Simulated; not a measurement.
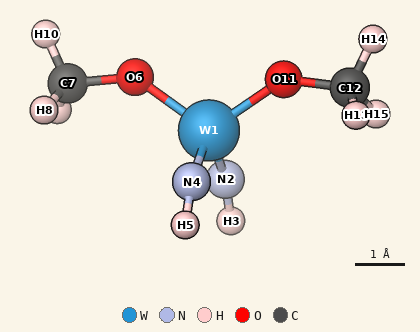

The input geometry of run A (ball-and-stick view, seen at a tilt; atoms are numbered from 1 in the order of the input). Sticks mark near contacts. Bond lengths as drawn: C–H 1.11 Å, C–O 1.40 Å, H–N 1.02 Å, N–W 1.77 Å and O–W 1.90 Å.

**C2H8N2O2W: a changed input and its effect**

System: C2H8N2O2W (W(NH)2(OMe)2).
Method of run A: RKS PBE0-D4/def2-TZVP.

The geometry comes from this level: PBE-D4/def2-SVP. Text and figures count atoms from 1; the logs count them from 0 in places.

Input, run A:
```yaml
crystal:
  periodic: [false, false, false]
  atoms:
    - {symbol: W, position_ang: [0.145325, 0.091744, 0.161134]}
    - {symbol: N, position_ang: [-0.044736, 0.671746, 1.823944]}
    - {symbol: H, position_ang: [0.225704, 1.074779, 2.723271]}
    - {symbol: N, position_ang: [1.842100, 0.269098, -0.318037]}
    - {symbol: H, position_ang: [2.827688, 0.513205, -0.198865]}
    - {symbol: O, position_ang: [-0.934141, 1.142012, -1.002874]}
    - {symbol: C, position_ang: [-1.008257, 2.456702, -1.492743]}
    - {symbol: H, position_ang: [-0.051370, 2.765557, -1.971734]}
    - {symbol: H, position_ang: [-1.243357, 3.177729, -0.677321]}
    - {symbol: H, position_ang: [-1.816006, 2.516189, -2.253756]}
    - {symbol: O, position_ang: [-0.339049, -1.747554, 0.084220]}
    - {symbol: C, position_ang: [0.027667, -2.973563, 0.663839]}
    - {symbol: H, position_ang: [1.086795, -3.228646, 0.432724]}
    - {symbol: H, position_ang: [-0.621779, -3.777901, 0.255827]}
    - {symbol: H, position_ang: [-0.096592, -2.951097, 1.770361]}
basis:
  gaussian: {orbitals: def2-TZVP, initial_orbitals: start.molden}
hamiltonian: {xc: pbe0, dispersion: d4}
scf: {omitted_lower_state_checks: [starts]}
output: {orbitals: {seedname: orbitals}}
```

Command:
```bash
dft run in.yaml --threads 4 --pin off --events-out ev --progress --plain --max-ram 8704MiB
```

Hardware: 4 threads of Arm Neoverse V2, 23 GiB of memory available, shared host.

Output (run A):
```
Functional definition: PBE0
  parameter a = 0.25
  parameter kappa = 0.804
  parameter beta = 0.06672455060314922
  exchange = (1 - a)*pbe_x(kappa = kappa, mu = beta*pi^2/3) + a*exact_x
  correlation = pbe_c(beta = beta)
these checks for a lower state are left out or cut short: starts
1724 factors; their error is unknown
mean field evaluation 1: about -11095.0444 eV, gradient 1.8e2 eV
mean field evaluation 2: about -11100.1017 eV, gradient 5.5e0 eV
mean field evaluation 4: about -11100.2199 eV, gradient 4.7e-1 eV
mean field evaluation 8: about -11100.2202 eV, gradient 1.4e-5 eV
mean field -11100.22021831 eV, -407.9255690232 hartree, gradient 1.4e-5 eV, S^2 0.000000; 0 other end points of the search recorded, 0 dependent functions left out
reference -11100.22026007 eV, -407.9255705581 hartree; 32, 32 occupied and 242, 242 virtual orbitals, 1724 factors
Total energy: -11100.52338724 eV, -407.9367102760 hartree
Checks for a lower state left out: starts
```

For run B the input was changed thus:
```diff
-hamiltonian: {xc: pbe0, dispersion: d4}
+hamiltonian: {xc: {name: r2SCANh}, dispersion: d4}
-output: {orbitals: {seedname: orbitals}}
+output: {forces: true, orbitals: {seedname: orbitals}}
```

What does this change do to the results?

The total energies belong to different models, so their difference says nothing on which is more stable or more accurate. The HOMO goes from −7.05 to −6.50 eV. The LUMO goes from −0.80 to −1.18 eV. On the same kind of shared host run B took about 2 times as long.

Output (run B):
```
Functional definition: r2SCANh
  parameter a = 0.1
  parameter k0 = 0.174
  parameter k1 = 0.065
  parameter a1 = 4.9479
  exchange = (1 - a)*r2scan_x(k0 = k0, k1 = k1, a1 = a1) + a*exact_x
  correlation = r2scan_c
these checks for a lower state are left out or cut short: starts
1648 factors; their error is unknown
mean field evaluation 1: about -11106.0013 eV, gradient 5.1e0 eV
mean field evaluation 2: about -11106.0375 eV, gradient 3.5e-2 eV
mean field evaluation 4: about -11106.0258 eV, gradient 2.4e-4 eV
mean field -11106.02575225 eV, -408.1389184605 hartree, gradient 2.0e-5 eV, S^2 0.000000; 0 other end points of the search recorded, 0 dependent functions left out
the calculation of the forces begins
reference -11106.02576682 eV, -408.1389189959 hartree; 32, 32 occupied and 242, 242 virtual orbitals, 1648 factors
Total energy: -11106.12504079 eV, -408.1425672470 hartree
Atom 0 at     0.145325     0.091744     0.161134 Å, force     0.511288     0.254789     0.389694 eV/Å
Atom 1 at    -0.044736     0.671746     1.823944 Å, force     0.136922    -0.034508    -0.196297 eV/Å
Atom 2 at     0.225704     1.074779     2.723271 Å, force    -0.151234    -0.282786    -0.647335 eV/Å
Atom 3 at     1.842100     0.269098    -0.318037 Å, force    -0.178859     0.023628     0.180252 eV/Å
Atom 4 at     2.827688     0.513205    -0.198865 Å, force    -0.701176    -0.157758    -0.040599 eV/Å
Atom 5 at    -0.934141     1.142012    -1.002874 Å, force     0.238540    -0.206413     0.247781 eV/Å
Atom 6 at    -1.008257     2.456702    -1.492743 Å, force    -0.003337     0.537810    -0.187891 eV/Å
Atom 7 at    -0.051370     2.765557    -1.971734 Å, force    -0.510906    -0.242440     0.289630 eV/Å
Atom 8 at    -1.243357     3.177729    -0.677321 Å, force     0.134734    -0.464192    -0.410837 eV/Å
Atom 9 at    -1.816006     2.516189    -2.253756 Å, force     0.444997    -0.101125     0.440433 eV/Å
Atom 10 at    -0.339049    -1.747554     0.084220 Å, force     0.118381     0.383197     0.025774 eV/Å
Atom 11 at     0.027667    -2.973563     0.663839 Å, force     0.167520    -0.484886     0.252692 eV/Å
Atom 12 at     1.086795    -3.228646     0.432724 Å, force    -0.590735     0.209636     0.095489 eV/Å
Atom 13 at    -0.621779    -3.777901     0.255827 Å, force     0.334257     0.505254     0.191573 eV/Å
Atom 14 at    -0.096592    -2.951097     1.770361 Å, force     0.049607     0.059796    -0.630359 eV/Å
Dipole moment:     0.186214     0.085904     0.125203 e Å
Checks for a lower state left out: starts
```

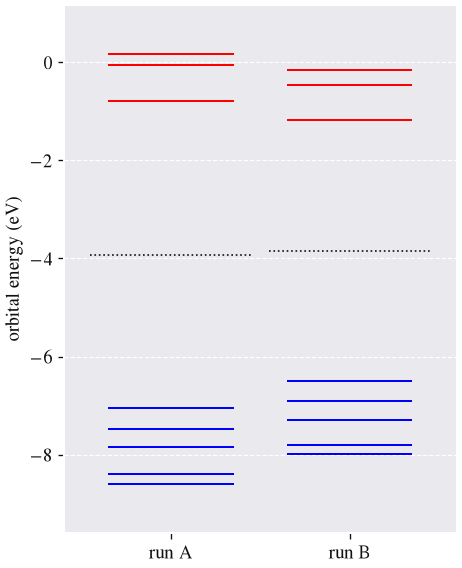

The five highest filled and three lowest empty orbital energies of the two runs; the dotted lines part filled from empty levels. The HOMO–LUMO gap is 6.25 eV in run A and 5.32 eV in run B.

The two runs side by side:

| quantity | run A | run B |
| --- | --- | --- |
| outcome | converged | converged |
| total energy (hartree) | −407.936710 | −408.142567 |
| HOMO (eV) | −7.05 | −6.50 |
| LUMO (eV) | −0.80 | −1.18 |
| basis functions | 274 | 274 |
| dipole moment (D) | – | 1.15 |
| largest force (eV/Å) | – | 0.722 |
| wall time (shared host) | 5.5 s | 11 s |
